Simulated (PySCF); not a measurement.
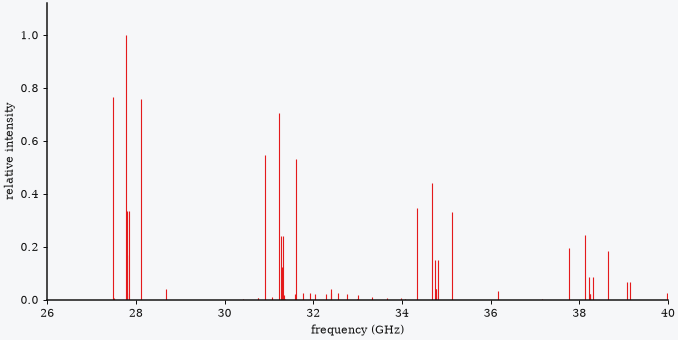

Simulated rotational absorption lines between 26 and 40 GHz at 2 K: rigid rotor with the equilibrium constants and dipole of one optimised conformer (PBE0-D3(BJ)/def2-SVP, PySCF), commonest isotopes; no centrifugal distortion, hyperfine structure, internal rotation or nuclear-spin weights; lines within 1 MHz of each other are summed.

> Which molecule gives this spectrum?
A. C₂H₄BFO₂, SMILES FB1OCCO1
B. C₂H₇BO, SMILES BCOC
C. C₂H₇ClOSi, SMILES CCO[SiH2]Cl
D. C₃H₇FSi, SMILES C=CC[SiH2]F

Option D. Rotational constants A, B, C = 12.46, 1.777, 1.699 GHz, |μa|, |μb|, |μc| = 1.50, 0.09, 0.23 D.

Note: coarse grid, loose stop and no frequency check, small forces are noise and the end may be a saddle.

Cost: 4 timed runs behind this (PBE0-D3(BJ)/def2-SVP geometry optimisation; inputs of 10 to 12 atoms) needed 16 to 47 s of wall time each, on one thread of Arm Neoverse V1 or Arm Neoverse V2. The hosts were shared with other jobs.
